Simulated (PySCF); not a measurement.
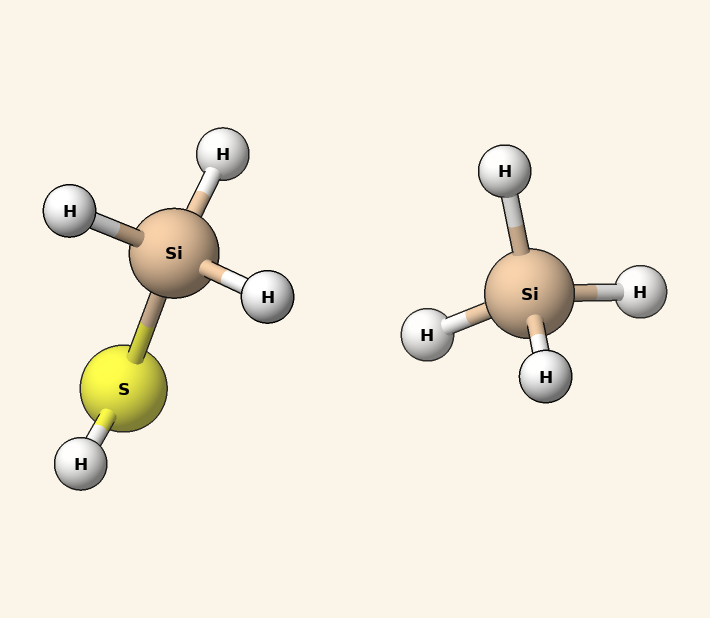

The geometry was computed by an optimisation with PBE0-D4/def2-TZVP. No frequency run is at hand to confirm it as a minimum.

### Which formula does it have?

H8SSi2, 11 atoms: 8 hydrogen, 1 sulfur and 2 silicon. Judged by distances it falls into 2 fragments: H4SSi, SiH4.

### What is the point group of this geometry?

C1.

Timing: the PBE0-D4/def2-TZVP run behind this (11 atoms in its input) took 6.5 min on 4 threads of Arm Neoverse V2. The host was shared with other jobs.
